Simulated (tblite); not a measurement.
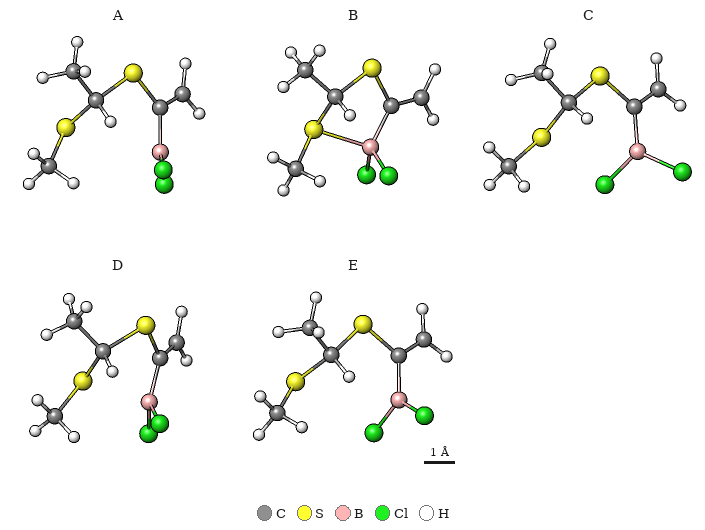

5 geometries from one relaxation of C$_{5}$H$_{9}$BCl$_{2}$S$_{2}$, in shuffled order. The picture is a ball-and-stick view, seen at a tilt.

Level of theory: GFN2-xTB geometry optimisation, gas phase (tblite). 

> Order the frames from highest to lowest energy.

C, E, A, D, B. They are steps 0, 40, 79, 109, 173, at +1.275 eV, +0.535 eV, +0.386 eV, +0.176 eV relative to the last. A Cl atom moves most after the best rigid fit: 2.12 Å. Largest moves by element: Cl 2.12 Å, H 1.12 Å, B 1.11 Å, C 0.78 Å, S 0.47 Å. Some distances before and after: Cl–S 4.971 → 3.146 Å, B–S 3.421 → 2.111 Å, C–S 1.798 → 1.847 Å, C–H 1.127 → 1.085 Å. New bonds form: B–S (3.42 → 2.11 Å). Among the angles between lasting bonds that change: C–S–C 113.0° → 98.8°, C–S–C 113.0° → 101.5°, S–C–B 123.7° → 115.8°. Groups turn about C–C by about 60°, C–S by about 20°. Over 173 geometry steps the energy falls by 1.275 eV. The run took 4.6 s on 1 thread of Arm Neoverse N1, on a shared host.
